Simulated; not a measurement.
# C5H12S (1-pentanethiol) at SVWN5/6-31G(d) (spherical functions)

What is the vertical singlet–triplet gap of C5H12S (1-pentanethiol) at SVWN5/6-31G* (spherical functions)? 

The calculation is run with an electronic-structure code.

32 further runs of the same task are left out: 32 set aside as unsound or not needed. Runs told in other sessions of the task aren't counted.

### Step 1. The system as given

C5H12S: 18 atoms, total charge 0, spin state singlet. SMILES: `CCCCCS`. Geometry: relaxed at PBE0-D4/def2-TZVP. This is one conformer, not always the lowest.

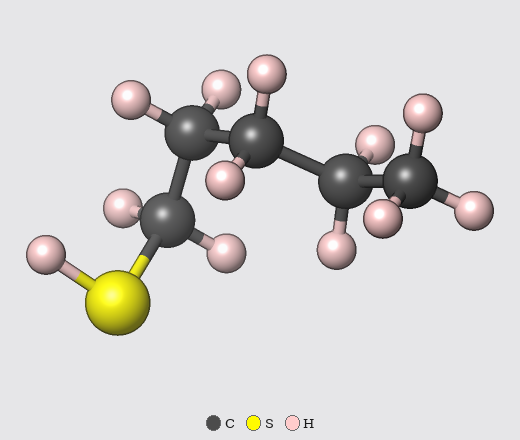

The structure, seen from a chosen angle (carbon dark grey, sulfur yellow, hydrogen pink).

### Step 2. A single-point energy at SVWN5/6-31G(d) (spherical functions)

Contents of in.yaml:

```yaml
crystal:
  periodic: [false, false, false]
  atoms:
    - {symbol: C, position_ang: [-0.997990, 2.375080, 0.021870]}
    - {symbol: C, position_ang: [-0.913230, 0.862710, 0.132680]}
    - {symbol: C, position_ang: [0.488290, 0.382170, 0.473370]}
    - {symbol: C, position_ang: [0.599160, -1.117710, 0.702290]}
    - {symbol: C, position_ang: [0.203520, -1.990090, -0.478500]}
    - {symbol: S, position_ang: [1.132020, -1.686180, -2.006490]}
    - {symbol: H, position_ang: [-0.715470, 2.855490, 0.962910]}
    - {symbol: H, position_ang: [-0.323320, 2.748310, -0.753500]}
    - {symbol: H, position_ang: [-2.008450, 2.704790, -0.230060]}
    - {symbol: H, position_ang: [-1.616230, 0.507630, 0.896320]}
    - {symbol: H, position_ang: [-1.237600, 0.416810, -0.813540]}
    - {symbol: H, position_ang: [1.173390, 0.676780, -0.328450]}
    - {symbol: H, position_ang: [0.831710, 0.896180, 1.378220]}
    - {symbol: H, position_ang: [1.625970, -1.364550, 0.993610]}
    - {symbol: H, position_ang: [-0.035790, -1.404720, 1.550500]}
    - {symbol: H, position_ang: [0.287220, -3.046900, -0.219750]}
    - {symbol: H, position_ang: [-0.837330, -1.817510, -0.762110]}
    - {symbol: H, position_ang: [2.344150, -1.998270, -1.519380]}
basis:
  gaussian: {orbitals: 6-31G_st_-spherical.json}
output: {orbitals: {seedname: orbitals}}
hamiltonian: {xc: {name: SVWN5}}
accuracy: high
total_charge: 0
```

The basis set 6-31G* is read from a file made from the Basis Set Exchange's data (not shown).

The run is started by

```console
dft run in.yaml --threads 1 --pin off --max-ram 3480MiB --events-out events.jsonl --progress --plain --runs-dir runs
```

Standard output:

```text
Warning: RAYON_NUM_THREADS=1 ignored (pool sized by the plan → 1); use --threads N
Functional definition: SVWN5
  name "SVWN5"
  exchange = slater_x
  correlation = vwn5_c
2893 factors; integrals over basis functions are off by at most 9.1e-9 eV
mean field evaluation 1: about -16112.0455 eV, gradient 7.7e1 eV
mean field evaluation 2: about -16089.5177 eV, gradient 1.2e2 eV
mean field evaluation 4: about -16126.8656 eV, gradient 6.4e0 eV
mean field evaluation 8: about -16126.9455 eV, gradient 4.1e-1 eV
mean field evaluation 16: about -16126.9459 eV, gradient 4.4e-5 eV
mean field -16126.94587545 eV, -592.6543296863 hartree, gradient 2.9e-8 eV, S^2 0.000000; 0 other end points of the search recorded, 0 dependent functions left out
reference -16126.94587850 eV, -592.6543297984 hartree; 29, 29 occupied and 83, 83 virtual orbitals, 2893 factors
Total energy: -16126.94587850 eV, -592.6543297984 hartree
```

Run time: 12 s. Hardware: 1 thread of Arm Neoverse V1, shared host; peak memory 0.38 GiB.

### Step 3. The triplet, same level

Contents of in.yaml:

```yaml
crystal:
  periodic: [false, false, false]
  atoms:
    - symbol: C
      position_ang: [-0.997990, 2.375080, 0.021870]
    - symbol: C
      position_ang: [-0.913230, 0.862710, 0.132680]
    - symbol: C
      position_ang: [0.488290, 0.382170, 0.473370]
    - symbol: C
      position_ang: [0.599160, -1.117710, 0.702290]
    - symbol: C
      position_ang: [0.203520, -1.990090, -0.478500]
    - symbol: S
      position_ang: [1.132020, -1.686180, -2.006490]
    - symbol: H
      position_ang: [-0.715470, 2.855490, 0.962910]
    - symbol: H
      position_ang: [-0.323320, 2.748310, -0.753500]
    - symbol: H
      position_ang: [-2.008450, 2.704790, -0.230060]
    - symbol: H
      position_ang: [-1.616230, 0.507630, 0.896320]
    - symbol: H
      position_ang: [-1.237600, 0.416810, -0.813540]
    - symbol: H
      position_ang: [1.173390, 0.676780, -0.328450]
    - symbol: H
      position_ang: [0.831710, 0.896180, 1.378220]
    - symbol: H
      position_ang: [1.625970, -1.364550, 0.993610]
    - symbol: H
      position_ang: [-0.035790, -1.404720, 1.550500]
    - symbol: H
      position_ang: [0.287220, -3.046900, -0.219750]
    - symbol: H
      position_ang: [-0.837330, -1.817510, -0.762110]
    - symbol: H
      position_ang: [2.344150, -1.998270, -1.519380]
basis:
  gaussian: {orbitals: 6-31G_st_-spherical.json}
magnetization: {spin_polarized: true, initial_magnetization: 2}
hamiltonian: {xc: {name: SVWN5}}
accuracy: high
output: {orbitals: {seedname: orbitals}}
```

The basis set 6-31G* is read from a file made from the Basis Set Exchange's data (not shown).

The run is started by

```console
dft run in.yaml --threads 1 --pin off --max-ram 3480MiB --events-out events.jsonl --progress --plain --runs-dir runs
```

Standard output:

```text
Warning: RAYON_NUM_THREADS=1 ignored (pool sized by the plan → 1); use --threads N
[... 4 set-up lines as earlier in the session ...]
2893 factors; integrals over basis functions are off by at most 9.1e-9 eV
mean field evaluation 1: about -16104.5400 eV, gradient 5.7e1 eV
mean field evaluation 2: about -16055.5570 eV, gradient 1.0e2 eV
mean field evaluation 4: about -16120.8444 eV, gradient 1.0e1 eV
mean field evaluation 8: about -16121.5507 eV, gradient 1.8e-1 eV
mean field evaluation 16: about -16121.5261 eV, gradient 2.5e-4 eV
mean field evaluation 32: about -16117.9022 eV, gradient 1.0e1 eV
mean field -16121.52610268 eV, -592.4551567107 hartree, gradient 5.7e-8 eV, S^2 2.001015; 4 other end points of the search recorded, 0 dependent functions left out
reference -16121.52610576 eV, -592.4551568237 hartree; 30, 28 occupied and 82, 84 virtual orbitals, 2893 factors
Total energy: -16121.52610576 eV, -592.4551568237 hartree
```

Run time: 20 s. Hardware: 1 thread of Arm Neoverse V1, shared host; peak memory 0.47 GiB.

### Step 4. What came out

Level: SVWN5/6-31G* (spherical functions).

| quantity | value |
| --- | --- |
| singlet: total energy | -592.65433 Eh |
| singlet: HOMO energy | -5.40 eV |
| singlet: LUMO energy | 0.00 eV |
| singlet: HOMO–LUMO gap | 5.40 eV |
| triplet: total energy | -592.45516 Eh |
| triplet: HOMO energy (highest over α and β) | -0.47 eV |
| triplet: ⟨S²⟩ | 2.001 |
| vertical energy of the triplet above the singlet | 5.420 eV |

In words: At this shape the triplet lies 5.42 eV (125 kcal/mol) above the singlet.
